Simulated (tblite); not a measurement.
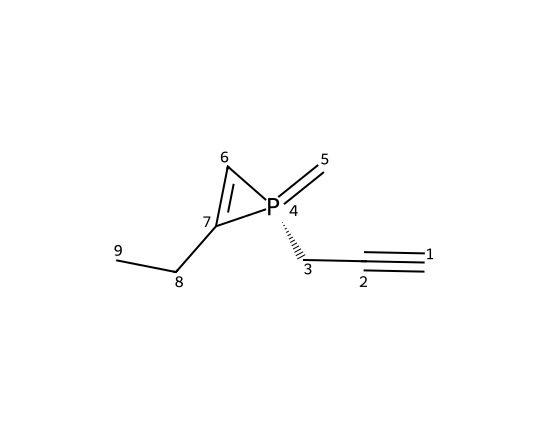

A structural formula, with wedges where it has stereocentres; small numbers name the atoms. The configuration is that of a computed structure (GFN2-xTB).

> Assign CIP descriptors.

P4: S.

> Write the isomeric SMILES.

C#CC[P@@]1(=C)C=C1CC

The GFN2-xTB harmonic vibrations run behind this (20 atoms in its input) took 0.74 s (wall time) on one thread of Intel Xeon 6975P-C, with a peak memory of 0.18 GiB. The host was shared, so the time is rough.
